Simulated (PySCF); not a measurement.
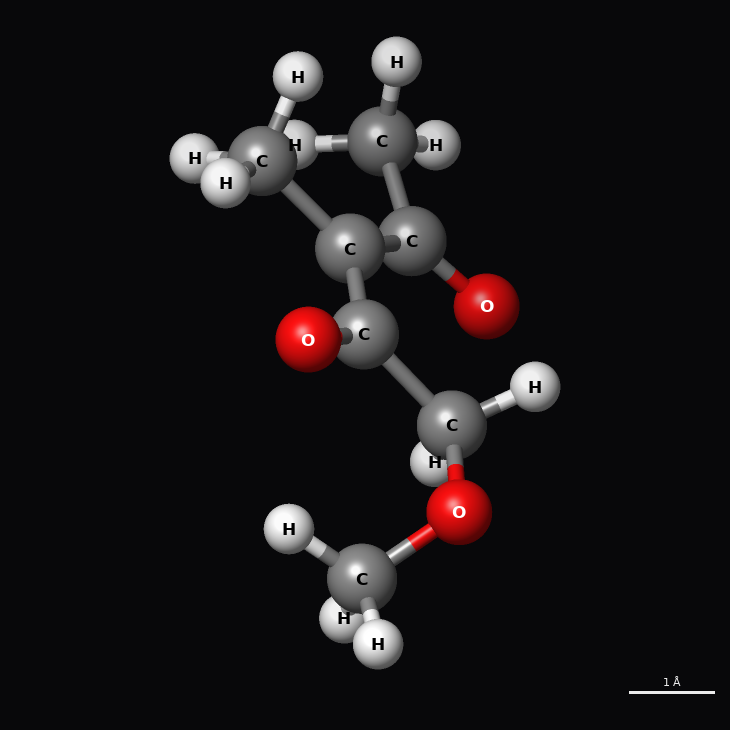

A ball-and-stick model of a molecule.

Charge −1, singlet. The geometry was computed by an optimisation with GFN2-xTB. No frequency run is at hand to confirm it as a minimum.

Identify the structure.

The species is C7H11O3(-). As SMILES it reads `COCC(=O)/C(C)=C(/C)[O-]`. It has no ring. Among its groups: ether, ketone, alkene. This geometry has C1 symmetry. Coordination: 4 C tetrahedral; 1 O bent; 3 C trigonal planar.

The parts below concern this one geometry. Atoms keep their numbers from picture to picture.

Geometry

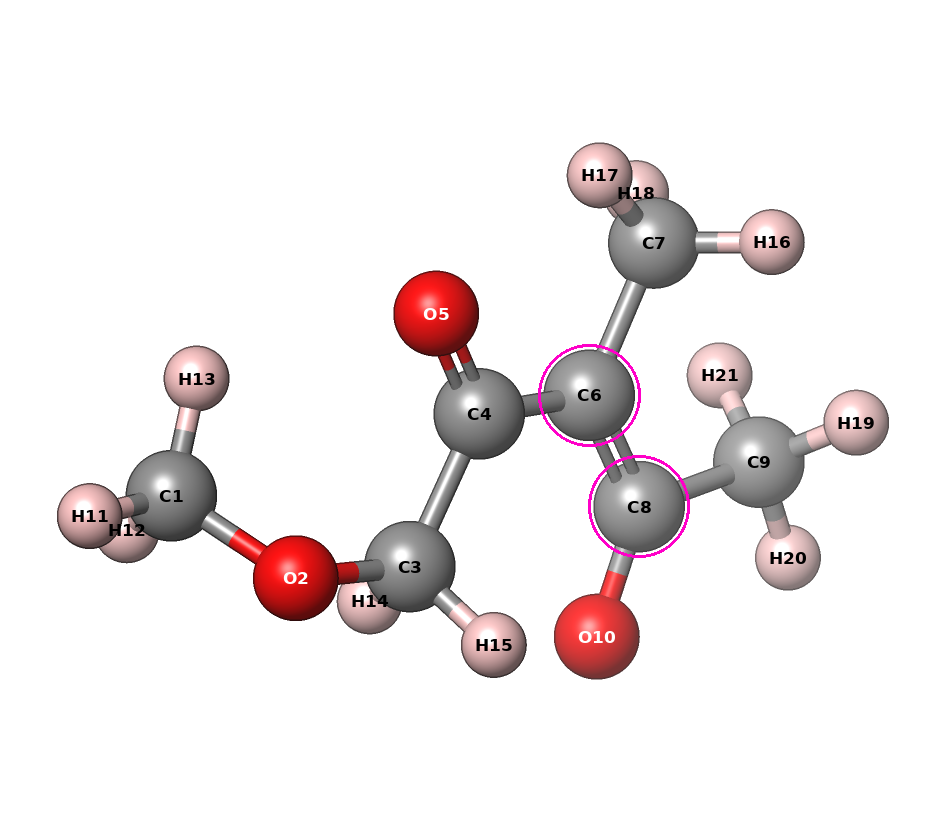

Atoms fade into the background with distance from the viewer. Circles mark the stereogenic atoms. No frequency run is at hand to confirm it as a minimum.

**What are the Cahn–Ingold–Prelog descriptors?**

C6=C8: Z.

Electronic properties

No frequency run is at hand to confirm it as a minimum. Level of theory: PBE0/pcSseg-1, gas phase (PySCF 2.14.0).

**What is the HOMO energy (Kohn–Sham orbital)?**

−0.99 eV.

NMR shielding

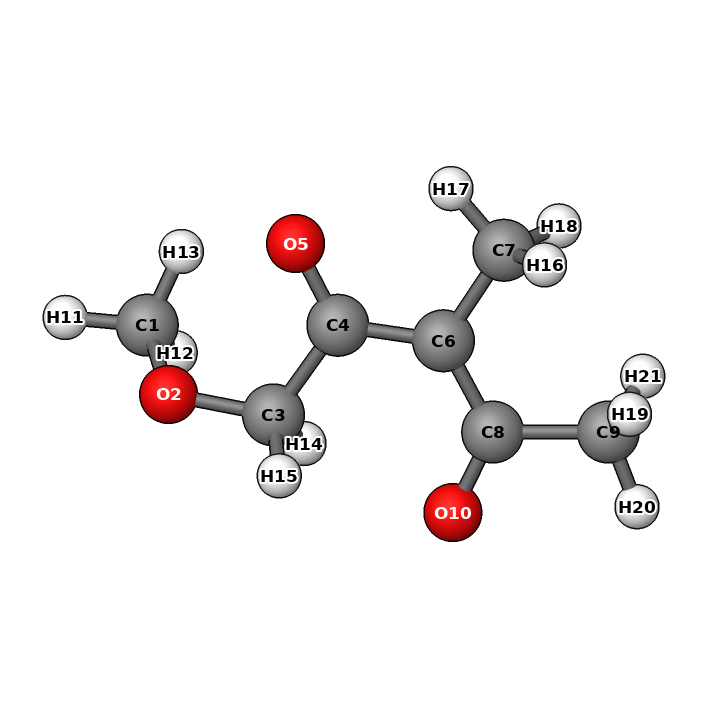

No frequency run is at hand to confirm it as a minimum. Level of theory: GIAO PBE0/pcSseg-1 NMR shielding, non-relativistic, gas phase (PySCF 2.14.0). Principal shieldings σ11 ≤ σ22 ≤ σ33, span Ω = σ33 − σ11, skew κ = 3(σiso − σ22)/Ω.

Give the shielding tensors of the O atoms.

```csv
atom,σ11,σ22,σ33,σiso,Ω,κ
O2,298.8,309.0,351.9,319.9,53.0,0.62
O5,−491.9,−171.6,374.2,−96.4,866.1,0.26
O10,−527.3,−180.4,304.2,−134.5,831.5,0.17
```

Shieldings and span in ppm.

Charges

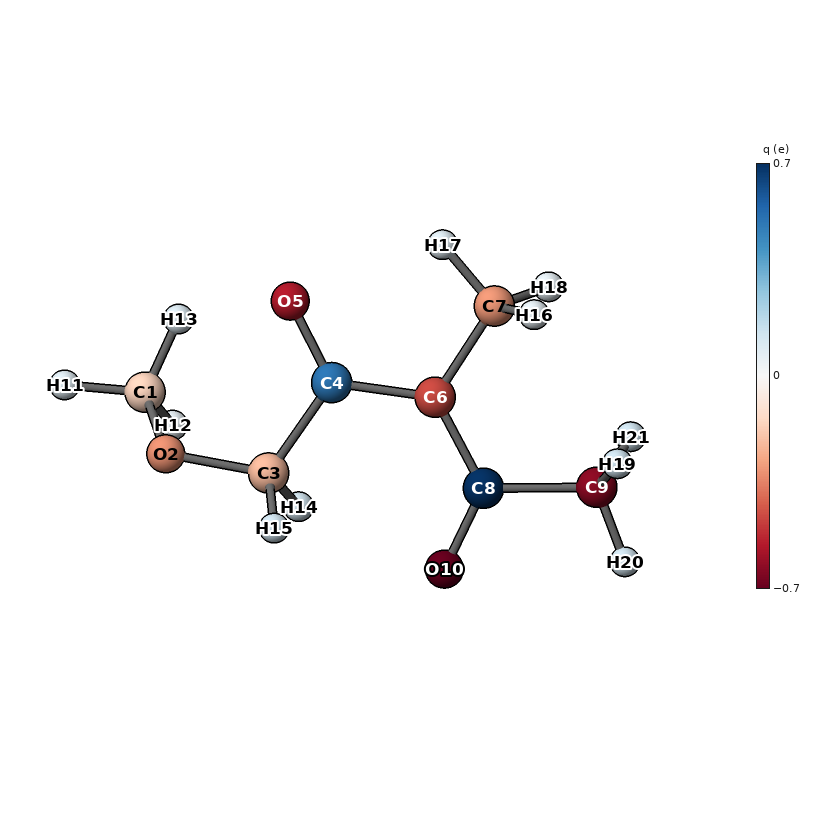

Atoms are coloured by their ESP-fitted charges. No frequency run is at hand to confirm it as a minimum. Method: PBE0/pcSseg-1, gas phase (PySCF 2.14.0).

List the ESP-fitted charges.

| atom | value (e) |
| --- | --- |
| C1 | −0.15 |
| O2 | −0.31 |
| C3 | −0.22 |
| C4 | 0.51 |
| O5 | −0.55 |
| C6 | −0.46 |
| C7 | −0.30 |
| C8 | 0.68 |
| C9 | −0.63 |
| O10 | −0.69 |
| H11 | 0.08 |
| H12 | 0.06 |
| H13 | 0.10 |
| H14 | 0.13 |
| H15 | 0.14 |
| H16 | 0.06 |
| H17 | 0.08 |
| H18 | 0.07 |
| H19 | 0.14 |
| H20 | 0.13 |
| H21 | 0.14 |

Quadrupole coupling

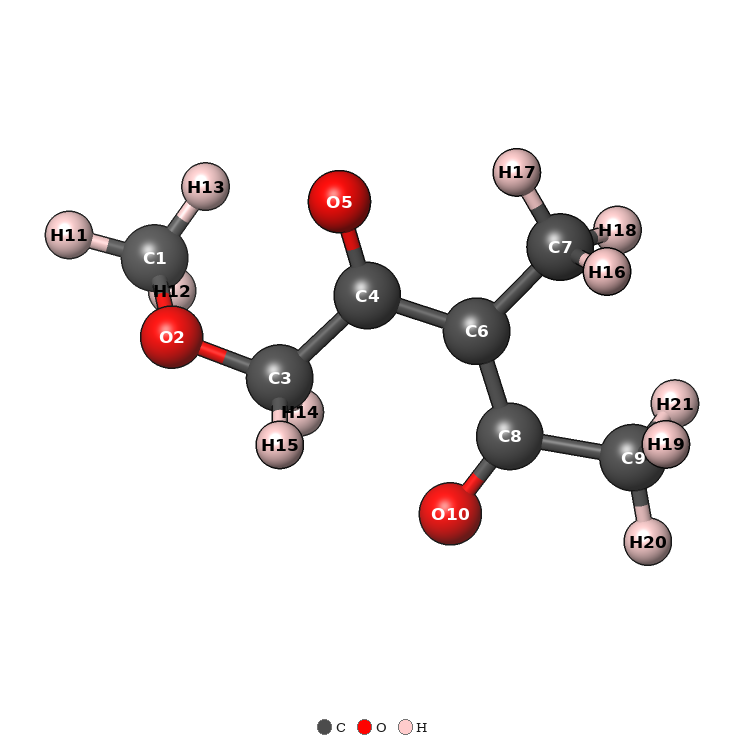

No frequency run is at hand to confirm it as a minimum. Electric field gradients from the ground-state density, PBE0/pcSseg-1 (PySCF 2.14.0), non-relativistic apart from any core potentials.

Give the largest field-gradient component, the quadrupole coupling constant and the asymmetry for 17O at O2 (Q = −25.6 mb), 17O at O5 (Q = −25.6 mb), 17O at O10 (Q = −25.6 mb), 2H at H11 (Q = 2.86 mb), 2H at H12 (Q = 2.86 mb), 2H at H13 (Q = 2.86 mb), 2H at H14 (Q = 2.86 mb).

| atom | V_zz (a.u.) | e²qQ/h (MHz) | η |
| --- | --- | --- | --- |
| O2 | −2.025 | 12.18 | 0.98 |
| O5 | −1.624 | 9.77 | 0.19 |
| O10 | −1.644 | 9.89 | 0.21 |
| H11 | 0.309 | 0.208 | 0.06 |
| H12 | 0.288 | 0.193 | 0.08 |
| H13 | 0.288 | 0.193 | 0.03 |
| H14 | 0.288 | 0.193 | 0.06 |

Time and hardware: the PBE0/pcSseg-1 NMR shielding run behind this (21 atoms in its input) took 86 s of wall time on one thread (processor not recorded).
